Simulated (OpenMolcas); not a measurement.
# AlO: single-point calculation

AlO (oxoaluminum), multiplicity 2, computed with HF/STO-3G, UHF (OpenMolcas 26.06).

A bond length was changed on purpose from its optimised value.

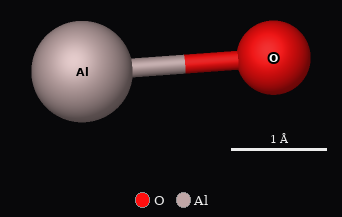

*The input geometry (ball-and-stick view, seen at an oblique angle). Sticks mark near contacts.*

Bond lengths as drawn: Al–O 2.02 Å.

## Input file
```
* AlO Hartree-Fock
&gateway
baslib=$CurrDir
coord=struct.xyz
basis=STO-3G
group=NoSym
&seward
&scf
uhf
spin=2
scramble=0.25
prorbitals=1 1
```

## File struct.xyz
```
2

O      0.000000     0.000000    -0.429930
Al     0.000000     0.000000     1.594970
```

Run as:
```bash
export MOLCAS_MEM=1860
pymolcas step1.inp > step1.log
```

## Log
```
--- Start Module: gateway ---

                                              &GATEWAY

                       available to each process: 1.9 GB of memory, 1 thread

 Basis Set     1 Label: O.STO-3G
 Basis set is read from library:.
 basistype.tbl is not found

 Basis Set     2 Label: AL.STO-3G
 Basis set is read from library:.
 basistype.tbl is not found

++    Symmetry information:
      ---------------------

                    Character Table for C1

                             E
                    a        1  x, y, xy, Rz, z, xz, Ry, yz, Rx, I
--

++    Basis set information:
      ----------------------

      Basis set label: O.STO-3G.........

      Electronic valence basis set:
      ------------------
      Associated Effective Charge   8.000000 au
      Associated Actual Charge      8.000000 au
      Nuclear Model: Point charge

      Shell  nPrim  nBasis  Cartesian Spherical Contaminant
         s       6       2        X
         p       3       1        X

      Basis set label: AL.STO-3G.........

      Electronic valence basis set:
      ------------------
      Associated Effective Charge  13.000000 au
      Associated Actual Charge     13.000000 au
      Nuclear Model: Point charge

      Shell  nPrim  nBasis  Cartesian Spherical Contaminant
         s       9       3        X
         p       6       2        X
--

++    Molecular structure info:
      -------------------------

                    ************************************************
                    **** Cartesian Coordinates / bohr, angstrom ****
                    ************************************************

     Center  Label                x              y              z                     x              y              z
        1      O1               0.000000       0.000000      -0.812450              0.000000       0.000000      -0.429930
        2      AL2              0.000000       0.000000       3.014056              0.000000       0.000000       1.594970
--

            Nuclear Potential Energy             27.17883841 au

--- Stop Module: gateway /rc=_RC_ALL_IS_WELL_ ---

--- Start Module: seward ---

                                              &SEWARD

                       available to each process: 1.9 GB of memory, 1 thread

               SEWARD will generate:
                  Multipole Moment integrals up to order  2
                  Kinetic Energy integrals
                  Nuclear Attraction integrals (point charge)
                  One-Electron Hamiltonian integrals
                  Velocity integrals
                  Orbital angular momentum around (  0.0000   0.0000   1.5899 )
                  Velocity quadrupole around (  0.0000   0.0000   1.5899 )
                  Two-Electron Repulsion integrals

                   Integrals are discarded if absolute value <: 1.00E-14
                   Integral cutoff threshold is set to       <: 1.00E-16

            Nuclear Potential Energy             27.17883841 au

      Basis set specifications :
      Symmetry species         a
      Basis functions           14

--- Stop Module: seward /rc=_RC_ALL_IS_WELL_ ---
--- Module seward spent 1 second ---

--- Start Module: scf ---

                                                &SCF

                       available to each process: 1.9 GB of memory, 1 thread

++    Input section:
      --------------

      Header of the integral files:

      Cartesian coordinates in angstrom:
      -----------------------------------------------------
      No.  Label        X            Y            Z
      -----------------------------------------------------
       1   O1         0.00000000   0.00000000  -0.42993000
       2   AL2        0.00000000   0.00000000   1.59497000
      -----------------------------------------------------
      Nuclear repulsion energy =   27.17883841
--

++    Orbital specifications:
      -----------------------

      Symmetry species               1
                                     a
      Frozen orbitals                0
      Occupied orbitals alpha       11
      Occupied orbitals beta        10
      Secondary orbitals alpha       3
      Secondary orbitals beta        4
      Deleted orbitals               0
      Total number of orbitals      14
      Number of basis functions     14
--

      Molecular charge                           0.000

++    Optimization specifications:
      ----------------------------

      SCF Algorithm: Conventional USCF
      D(i)-D(i-1) density differences are used
      Number of density matrices in core                 5
      Maximum number of NDDO SCF iterations            400
      Maximum number of HF SCF iterations              400
      Threshold for SCF energy change             1.00E-09
      Threshold for density matrix                1.00E-04
      Threshold for Fock matrix                   1.50E-04
      Threshold for linear dependence             1.00E-09
      Threshold at which DIIS is turned on        1.50E-01
      Maximum depth in the DIIS procedure                5
      Maximum depth in the BFGS Hessian update          30
      Threshold at which QNR/C2DIIS is turned on  7.50E-02
      Threshold for Norm(delta) (QNR/C2DIIS)      1.00E-03
      All orbitals punched on: UHFORB
--

      Input vectors read from INPORB
      Orbital file label: *Guess orbitals
      Start orbitals are scrambled in order to introduce symmetry breaking

++ Convergence information
                               UHF SCF        iterations: Energy and convergence statistics

Iter     Tot. SCF        One-elec.       Two-elec.     Energy      Max Dij or  Max Fij      DNorm      TNorm      AccCon     Time
         Energy          Energy          Energy        Change      Delta Norm                                                in Sec.
   1  -311.840862066  -496.791999347   157.772298870   0.00E+00    7.82E-01*   2.20E-01*    7.02E+00   5.57E+01   None         0.
   2  -309.086945608  -490.025134687   153.759350669   2.75E+00*   5.64E-01*   3.61E-01*    5.70E+00   5.62E+01   EDIIS        0.
   3  -312.007321888  -492.825355441   153.639195143  -2.92E+00*   2.24E-01*   1.84E-01*    3.51E+00   5.59E+01   EDIIS        0.
   4  -312.689176612  -494.505448542   154.637433521  -6.82E-01*   2.72E-01*   1.36E-01*    1.27E+00   5.56E+01   EDIIS        0.
   5  -312.745707733  -494.284135391   154.359589248  -5.65E-02*   1.65E-01*   4.56E-02*    7.95E-01   5.56E+01   EDIIS        0.
   6  -312.760497751  -494.369582003   154.430245842  -1.48E-02*   9.81E-02*   2.95E-02*    4.24E-01   5.56E+01   EDIIS        0.
   7  -312.764353563  -494.349455039   154.406263066  -3.86E-03*   8.29E-02*   6.18E-03*    1.97E-01   5.56E+01   c2DIIS       0.
   8  -312.765066972  -494.348597172   154.404691789  -7.13E-04*   7.47E-02*   4.50E-03*    1.65E-01   5.56E+01   c2DIIS       0.
   9  -312.765532151  -494.347746980   154.403376419  -4.65E-04*   7.12E-02*   1.60E-02*    1.48E-01   5.56E+01   QNRc2DIIS    0.
  10  -312.766974225  -494.344307386   154.398494751  -1.44E-03*   4.34E-01*   1.37E-02*    1.03E-01   5.56E+01   QNRc2DIIS    0.
  11  -312.771006824  -494.321908110   154.372062876  -4.03E-03*   4.58E-02*   8.93E-03*    6.24E-01   5.56E+01   QNRc2DIIS    0.
  12  -312.771749371  -494.326741321   154.376153540  -7.43E-04*   1.46E-01*   5.91E-03*    7.11E-02   5.56E+01   QNRc2DIIS    0.
  13  -312.772464835  -494.331026158   154.379722913  -7.15E-04*   1.79E-02*   1.93E-03*    2.12E-01   5.56E+01   QNRc2DIIS    0.
  14  -312.772516778  -494.331933907   154.380578719  -5.19E-05*   8.10E-02*   1.78E-03*    2.92E-02   5.56E+01   QNRc2DIIS    0.
  15  -312.772636068  -494.333577435   154.382102957  -1.19E-04*   2.28E-02*   9.54E-04*    1.28E-01   5.56E+01   QNRc2DIIS    0.
  16  -312.772659395  -494.333324973   154.381827168  -2.33E-05*   1.09E-02*   5.38E-04*    3.72E-02   5.56E+01   QNRc2DIIS    0.
  17  -312.772667011  -494.333151307   154.381645886  -7.62E-06*   8.83E-03*   3.25E-04*    1.97E-02   5.56E+01   QNRc2DIIS    0.
  18  -312.772670649  -494.333134950   154.381625891  -3.64E-06*   8.33E-03*   2.52E-04*    1.58E-02   5.56E+01   QNRc2DIIS    0.
  19  -312.772672892  -494.332977616   154.381466313  -2.24E-06*   1.99E-03*   1.32E-04     1.45E-02   5.56E+01   QNRc2DIIS    0.
  20  -312.772673152  -494.332943547   154.381431985  -2.59E-07*   7.09E-04    3.93E-05     3.39E-03   5.56E+01   QNRc2DIIS    0.
  21  -312.772673190  -494.332960955   154.381449355  -3.85E-08*   1.55E-04    1.37E-05     1.22E-03   5.56E+01   QNRc2DIIS    0.
  22  -312.772673193  -494.332962990   154.381451387  -2.81E-09*   8.84E-05    5.42E-06     2.62E-04   5.56E+01   QNRc2DIIS    0.
  23  -312.772673193  -494.332959728   154.381448125  -6.46E-10    2.40E-05    1.52E-06     1.49E-04   5.56E+01   QNRc2DIIS    0.

       Convergence after  23 Iterations
--

 *****************************************************************************************************************************
 *                                             SCF/KS-DFT Program, Final results                                             *
 *                                                       Final Results                                                       *
 *****************************************************************************************************************************

::    Total SCF energy                               -312.7726731935
      One-electron energy                            -494.3329597283
      Two-electron energy                             154.3814481247
      Nuclear repulsion energy                         27.1788384101
      Kinetic energy (interpolated)                   310.0222683268
      Virial theorem                                    1.0088716365
      Total spin, S(S+1)                                0.7703834234
      Total spin, S                                     0.5101402989
      Max non-diagonal density matrix element           0.0000134499
      Max non-diagonal Fock matrix element              0.0000016170

      All orbitals with orbital energies smaller than  E(LUMO)+0.5 are printed

++    Molecular orbitals:
      -------------------

      Title: UHF orbitals (alpha)

      Molecular orbitals for symmetry species 1: a

          Orbital            1         2         3         4         5         6         7         8         9        10
          Energy          -57.7011  -19.9913   -4.6522   -2.8671   -2.8664   -2.8624   -1.0719   -0.3504   -0.3432   -0.2490
          Occ. No.          1.0000    1.0000    1.0000    1.0000    1.0000    1.0000    1.0000    1.0000    1.0000    1.0000

          Orbital           11        12        13        14
          Energy           -0.1688    0.3498    0.3538    0.5231
          Occ. No.          1.0000    0.0000    0.0000    0.0000

--

      All orbitals with orbital energies smaller than  E(LUMO)+0.5 are printed

++    Molecular orbitals:
      -------------------

      Title: UHF orbitals (beta)

      Molecular orbitals for symmetry species 1: a

          Orbital            1         2         3         4         5         6         7         8         9        10
          Energy          -57.7021  -19.9616   -4.6539   -2.8710   -2.8678   -2.8670   -0.8855   -0.3231   -0.1903   -0.1239
          Occ. No.          1.0000    1.0000    1.0000    1.0000    1.0000    1.0000    1.0000    1.0000    1.0000    1.0000

          Orbital           11        12        13        14
          Energy            0.3293    0.3519    0.5455    0.5570
          Occ. No.          0.0000    0.0000    0.0000    0.0000

--

++    Molecular charges:
      ------------------

      Mulliken charges per centre and basis function type
      ---------------------------------------------------

                            O1                      AL2
                     alpha        beta       alpha        beta
      1s           1.9885      1.9787      2.9597      2.9504
      2px          0.9860      0.0026      1.0140      1.0001
      2pz          0.8328      0.7226      1.2189      1.3483
      2py          0.9771      0.9628      1.0229      1.0345
      Total        4.7844      3.6667      6.2156      6.3333
      Total              8.4512                 12.5488

      Charge           -0.4512                  0.4512

      Total electronic charge=   21.000000

      Total            charge=   -0.000000
--

++    Molecular orbitals:
      -------------------

      Title: Natural orbitals

      Molecular orbitals for symmetry species 1: a

          Orbital            1         2         3         4         5         6         7         8         9        10
          Energy          -57.7016  -19.9763   -4.6530   -2.8670   -2.8671   -2.8665   -0.9159   -0.3170   -0.2195   -0.2257
          Occ. No.          2.0000    2.0000    2.0000    2.0000    2.0000    2.0000    2.0000    2.0000    1.9994    1.9904

          Orbital           11        12        13        14
          Energy            0.0913    0.5306    0.3527    0.3552
          Occ. No.          1.0000    0.0096    0.0006    0.0000

--

++    Molecular properties:
      ---------------------

      Charge (e):
                      =   -0.0000
      Dipole Moment (debye):
      Origin of the operator (angstrom)=    0.0000    0.0000    0.8413
                   X=  7.9811E-07               Y= -9.5608E-07               Z=  2.8746E+00           Total=  2.8746E+00
      Quadrupole Moment (debye*angstrom):
      Origin of the operator (angstrom)=    0.0000    0.0000    0.8413
                  XX= -1.1012E+01              XY=  4.5758E-02              XZ=  6.3304E-06              YY= -1.1893E+01
                  YZ= -7.8606E-06              ZZ= -1.8720E+01
      In traceless form (debye*angstrom)
                  XX=  4.2941E+00              XY=  6.8636E-02              XZ=  9.4956E-06              YY=  2.9732E+00
                  YZ= -1.1791E-05              ZZ= -7.2673E+00
--

--- Stop Module: scf /rc=_RC_ALL_IS_WELL_ ---
--- Module scf spent 2 seconds ---

.##################.
.# Happy landing! #.
.##################.

    Timing: Wall=4.67 User=3.36 System=0.91
```

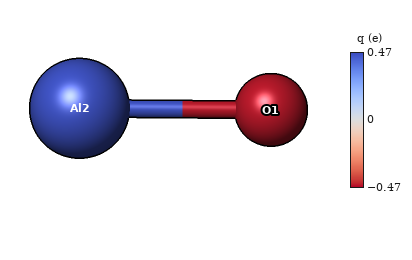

*Mulliken charges, as the colour of each atom (ball-and-stick view, seen on its broad side; atoms are numbered from 1 in the order of the input).*

By element: O −0.45 and Al +0.45 e.

## Results in brief

```json
{"quantity": "outcome", "value": "converged"}
{"quantity": "total energy", "value": "−312.772673 hartree"}
{"quantity": "basis functions", "value": "14"}
{"quantity": "⟨S²⟩", "value": "0.770"}
{"quantity": "dipole moment", "value": "2.87 debye"}
{"quantity": "hardware", "value": "1 thread of AMD EPYC (Zen 3), 176 GiB of memory available, shared host"}
{"quantity": "wall time", "value": "5.4 s"}
{"quantity": "peak memory", "value": "0.37 GiB"}
```
